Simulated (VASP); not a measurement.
# Al2Pt (Fm-3m): a series in a change of volume

Wanted: the elastic response of Al2Pt to a change of volume, with a fit that predicts a row left out.

Method: PBEsol; plane waves and PAW (Pt, Al); cell typed or built by script, in the first sound run; inputs show where later runs differ, in VASP 6.6.1.

## Step 1: The starting structure

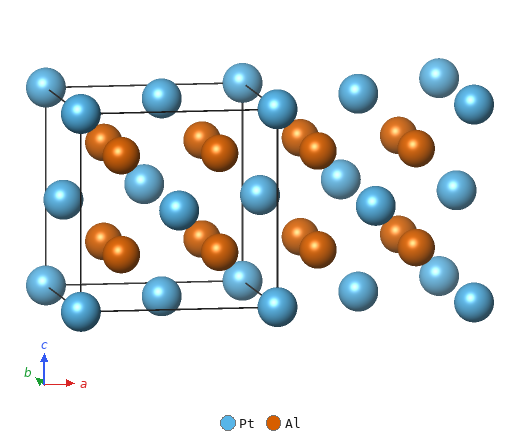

Start, viewed slightly off an axis; platinum blue, aluminium orange. 2×1×1 cells are drawn. This picture shows the conventional cell, with its axes. Some periodic images of atoms are drawn too.

Coordinates:

```cif
data_structure
_symmetry_space_group_name_H-M 'Fm-3m'
_symmetry_Int_Tables_number 225
_cell_length_a 5.9200
_cell_length_b 5.9200
_cell_length_c 5.9200
_cell_angle_alpha 90.000
_cell_angle_beta 90.000
_cell_angle_gamma 90.000
_cell_volume 207.47
loop_
_atom_site_label
_atom_site_type_symbol
_atom_site_symmetry_multiplicity
_atom_site_Wyckoff_symbol
_atom_site_fract_x
_atom_site_fract_y
_atom_site_fract_z
_atom_site_occupancy
Pt1 Pt 4 a 0.00000 0.00000 0.00000 1
Al1 Al 8 c 0.25000 0.75000 0.75000 1
```

## Step 2: Relax the crystal, PBEsol

The series starts from the cell that this level prefers, so that zero strain is near zero stress.

This step took 2 runs in a row; the last is shown.

Level: PBEsol; plane waves and PAW (Pt, Al); cell typed or built by script.

Input file INCAR:

```
SYSTEM = Al2Pt
PREC = Accurate
ENCUT = 450
EDIFF = 1E-07
NELM = 120
ISMEAR = 1
SIGMA = 0.15
LREAL = .FALSE.
ALGO = Normal
GGA = PS
NBANDS = 14
LASPH = .TRUE.
LORBIT = 11
LWAVE = .FALSE.
LCHARG = .FALSE.
KPAR = 8
IBRION = 2
NSW = 40
ISIF = 3
EDIFFG = -0.005
POTIM = 0.4
```

Input file POSCAR:

```
Al2Pt
1.0
    0.0000000000      2.9479416054      2.9479416054
    2.9479416054      0.0000000000      2.9479416054
    2.9479416054      2.9479416054      0.0000000000
Pt Al
1 2
Direct
    0.0000000000      0.0000000000      0.0000000000
    0.2500000000      0.2500000000      0.2500000000
    0.7500000000      0.7500000000      0.7500000000
```

Input file KPOINTS:

```
Automatic mesh
0
Gamma
15 15 15
0 0 0
```

PAW data sets: Pt and Al (PBE family, release 64).

Started as:

```
$ mpirun -np 8 vasp_std
```

Output:

```text
[banner, memory and clock lines left out]
running    8 mpi-ranks, on    1 nodes
[...]
|                                                                             |
|           W    W    AA    RRRRR   N    N  II  N    N   GGGG   !!!           |
|           W    W   A  A   R    R  NN   N  II  NN   N  G    G  !!!           |
|           W    W  A    A  R    R  N N  N  II  N N  N  G       !!!           |
|           W WW W  AAAAAA  RRRRR   N  N N  II  N  N N  G  GGG   !            |
|           WW  WW  A    A  R   R   N   NN  II  N   NN  G    G                |
|           W    W  A    A  R    R  N    N  II  N    N   GGGG   !!!           |
|                                                                             |
|     For optimal performance we recommend to set                             |
|       NCORE = 2 up to number-of-cores-per-socket                            |
|     NCORE specifies how many cores store one orbital (NPAR=cpu/NCORE).      |
|     This setting can greatly improve the performance of VASP for DFT.       |
[...]
|     You enforced a specific xc type in the INCAR file but a different       |
|     [... a line on the potential file left out ...]
|     I HOPE YOU KNOW WHAT YOU ARE DOING!                                     |
|                                                                             |

 LDA part: xc-table for (Slater+PW92), standard interpolation
 POSCAR, INCAR and KPOINTS ok, starting setup
[...]
entering main loop
       N       E                     dE             d eps       ncg     rms          rms(c)
DAV:   1     0.415247917171E+02    0.41525E+02   -0.61029E+03  3472   0.857E+02
DAV:   2    -0.170053512828E+02   -0.58530E+02   -0.51996E+02  4026   0.162E+02
DAV:   3    -0.184052041040E+02   -0.13999E+01   -0.13900E+01  4358   0.242E+01
DAV:   4    -0.184164292185E+02   -0.11225E-01   -0.11224E-01  3920   0.257E+00
[...]
DAV:  11    -0.177641382004E+02    0.45320E-05   -0.15470E-05  4134   0.384E-02    0.808E-03
DAV:  12    -0.177641382490E+02   -0.48553E-07   -0.14470E-06  3846   0.816E-03    0.190E-03
DAV:  13    -0.177641381660E+02    0.82959E-07   -0.35214E-07  3960   0.551E-03
   1 F= -.17764138E+02 E0= -.17763622E+02  d E =-.177641E+02
[...]
reached required accuracy - stopping structural energy minimisation
```

It took 25 s on 8 MPI ranks of AMD EPYC 7R43, shared host; peak memory 1.6 GiB.

Lines that name or quote the potential files are left out of all logs, and their timing lines are given in words.

Parts of OUTCAR (step 2):

```text
  Total        0.0019697      0.0019697      0.0019697     -0.0000000      0.0000000     -0.0000000
  in kB        0.0615912      0.0615912      0.0615912     -0.0000000      0.0000000     -0.0000000
  external PRESSURE =       0.0615912 kB  Pullay stress =       0.0000000 kB

 POSITION                                       TOTAL-FORCE (eV/Angst)
 -----------------------------------------------------------------------------------
      0.00000      0.00000      0.00000        -0.000000      0.000000     -0.000000
      1.47397      1.47397      1.47397        -0.000000      0.000000     -0.000000
      4.42191      4.42191      4.42191         0.000000     -0.000000      0.000000
 -----------------------------------------------------------------------------------
    total drift:                                0.000000     -0.000000     -0.000000

  FREE ENERGIE OF THE ION-ELECTRON SYSTEM (eV)
  ---------------------------------------------------
  free  energy   TOTEN  =       -17.7641381660 eV

  energy  without entropy=      -17.7625894504  energy(sigma->0) =      -17.76362193

 reached required accuracy - stopping structural energy minimisation

[... 3 further parts left out ...]
[key lines of the parts left out:]
E-fermi :   7.8828
```

Read from the output:

| Property | Result |
| --- | --- |
| energy(sigma→0) of the program | -17.7636 eV |
| stress, compression positive | xx, yy, zz 0.01, 0.01, 0.01 GPa |
| volume | 51.237 Å³ |
| ionic steps | 1 |

## Step 3: Relax at fixed volume, PBEsol

One member in full: the volume is scaled by 1.045, and shape and atoms relax at that volume.

Level: PBEsol; plane waves and PAW (Pt, Al); cell typed or built by script.

Edit INCAR of step 2 so:

```diff
@@ -15,7 +15,7 @@
 LCHARG = .FALSE.
-KPAR = 8
+KPAR = 2
 IBRION = 2
 NSW = 40
-ISIF = 3
-EDIFFG = -0.005
+ISIF = 4
+EDIFFG = -0.004
 POTIM = 0.4
```

Input file POSCAR:

```
Al2Pt
1.0
    0.0000000000      2.9915135432      2.9915135432
    2.9915135432      0.0000000000      2.9915135432
    2.9915135432      2.9915135432      0.0000000000
Pt Al
1 2
Direct
    0.0000000000      0.0000000000      0.0000000000
    0.2500000000      0.2500000000      0.2500000000
    0.7500000000      0.7500000000      0.7500000000
```

KPOINTS is that of step 2.

Started as:

```
$ mpirun -np 2 vasp_std
```

Output:

```text
[banner, memory and clock lines left out]
running    2 mpi-ranks, on    1 nodes
[...]
[... a notice as in an earlier step ...]

 LDA part: xc-table for (Slater+PW92), standard interpolation
 POSCAR, INCAR and KPOINTS ok, starting setup
[...]
entering main loop
       N       E                     dE             d eps       ncg     rms          rms(c)
DAV:   1     0.409665812655E+02    0.40967E+02   -0.60491E+03  3472   0.856E+02
DAV:   2    -0.169035124292E+02   -0.57870E+02   -0.51421E+02  4126   0.160E+02
DAV:   3    -0.183359684983E+02   -0.14325E+01   -0.14227E+01  4350   0.241E+01
DAV:   4    -0.183471285298E+02   -0.11160E-01   -0.11159E-01  3882   0.256E+00
[...]
DAV:  11    -0.177226785624E+02    0.46249E-05   -0.16630E-05  4092   0.395E-02    0.859E-03
DAV:  12    -0.177226786532E+02   -0.90745E-07   -0.16534E-06  3852   0.852E-03    0.151E-03
DAV:  13    -0.177226785721E+02    0.81069E-07   -0.20028E-07  3514   0.418E-03
   1 F= -.17722679E+02 E0= -.17722124E+02  d E =-.177227E+02
[...]
reached required accuracy - stopping structural energy minimisation
```

Run time: 59 s. Hardware: 2 MPI ranks; peak memory 0.37 GiB; 1.9 min of CPU time.

OUTCAR, selected parts (step 3):

```text
  Total       -1.8607169     -1.8607169     -1.8607169      0.0000000      0.0000000      0.0000000
  in kB      -55.6785561    -55.6785561    -55.6785561      0.0000000      0.0000000      0.0000000
  external PRESSURE =     -55.6785561 kB  Pullay stress =       0.0000000 kB

 POSITION                                       TOTAL-FORCE (eV/Angst)
 -----------------------------------------------------------------------------------
      0.00000      0.00000      0.00000        -0.000000      0.000000     -0.000000
      1.49576      1.49576      1.49576        -0.000000      0.000000     -0.000000
      4.48727      4.48727      4.48727         0.000000     -0.000000      0.000000
 -----------------------------------------------------------------------------------
    total drift:                                0.000000     -0.000000     -0.000000

  FREE ENERGIE OF THE ION-ELECTRON SYSTEM (eV)
  ---------------------------------------------------
  free  energy   TOTEN  =       -17.7226785721 eV

  energy  without entropy=      -17.7210158278  energy(sigma->0) =      -17.72212432

[... 2 parts as in an earlier step ...]

[... 2 further parts left out ...]
[key lines of the parts left out:]
E-fermi :   7.3724
```

Numbers from this step:

```
energy(sigma→0) of the program : -17.7221 eV
stress, compression positive   : xx, yy, zz -5.57, -5.57, -5.57 GPa
ionic steps                    : 1
```

## Step 4: The whole series

The other members went through these steps as far as the tables show, with the same cutoff and, step by step, the same mesh; 9 runs are not shown. The session took 0.49 core hours (wall time by ranks) on a shared machine.

| volume over the relaxed volume | volume (Å³/atom) | pressure (GPa) | energy above the unstrained row (meV/atom) |
| --- | --- | --- | --- |
| 0.940 | 16.054 | 9.909 | 30.087 |
| 0.955 | 16.311 | 7.124 | 16.474 |
| 0.970 | 16.567 | 4.557 | 7.141 |
| 0.985 | 16.823 | 2.189 | 1.751 |
| 1 | 17.079 | 0.006 | 0.000 |
| 1.015 | 17.335 | -2.006 | 1.601 |
| 1.030 | 17.591 | ? | ? |
| 1.045 | 17.848 | -5.568 | 13.832 |
| 1.060 | 18.104 | -7.140 | 23.994 |

## Step 5: A fit to the known rows

A least-squares cubic through the 8 rows shown, with u the logarithm of the volume ratio: pressure = − 307.6 u³ + 310.2 u² − 139.7 u + 0.005892 (GPa), r.m.s. residual 4.2e-4 GPa.

At u = 0.02956 this predicts -3.860 GPa.

## Step 6: Prediction against calculation

The calculation gives -3.860 GPa, so the prediction is right to the last digit shown.

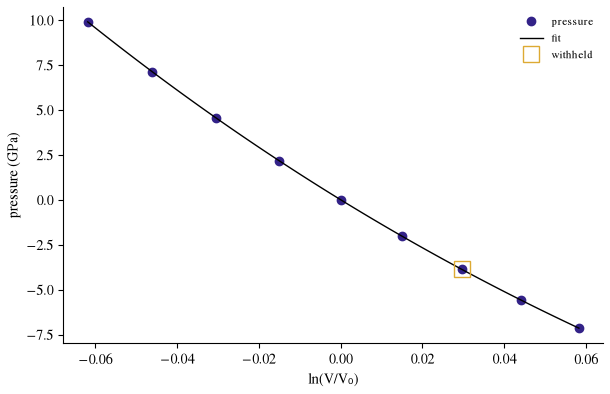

The rows, the fit and the withheld row.

A cubic of the pressure in ln(V/V₀) through all rows has the slope −B at V₀: B = 140 GPa, and its curvature gives B′ = 4.4.

## Step 7: Results

* error of the predicted pressure: 0.000 GPa
* bulk modulus: 140 GPa

**Reading.** These are static values: temperature and zero-point motion are left out. In a metal the slopes also depend on mesh and smearing, which were held through the series.

[Lines on the potential files, build, host, timing and source positions are cut from VASP's logs without a mark.]

[Logs are printed without paths, hosts, clocks, repeated set-up lines and the standing remarks that a program may print on its own settings, such as how far it seeks lower states.]

[Hosts, paths, dates, database ids (printed as entryN), source tags and the programs' standing remarks are cut or masked in the printed files.]

[In band tables of VASP the shares of atoms and orbitals are scaled to a sum of 1 inside the atoms' spheres.]
